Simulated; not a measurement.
# Neighbours in SnBr₂, shell by shell

SnBr₂, cubic, space group Fm3̄m (No. 225), with a = 7.329 Å. This is the relaxed structure, by PBE.

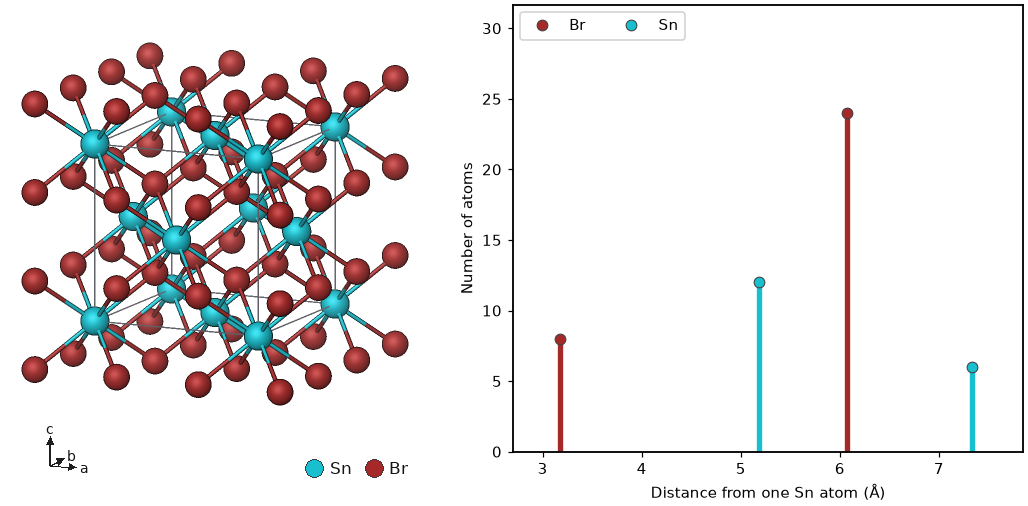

Counting outward from one Sn, the atoms come in shells: 8 Br at 3.17 Å, 12 Sn at 5.18 Å, 24 Br at 6.08 Å and 6 Sn at 7.33 Å. A pair distribution function has its peaks at these distances, each broadened by the atoms' motion. The nearest other Sn atoms lie 5.18 Å away, 1.63 times as far as the first shell.

| distance (Å) | element | atoms |
| --- | --- | --- |
| 3.174 | Br | 8 |
| 5.183 | Sn | 12 |
| 6.077 | Br | 24 |
| 7.329 | Sn | 6 |

The structure was constructed for the calculation and doesn't come from an experiment.

Measured cost: 2.7 s on 4 threads of Arm Neoverse V1, shared host (cell relaxation, PBE, SnBr2, 3 atoms, k-mesh 8×8×8, cutoff 420 eV).
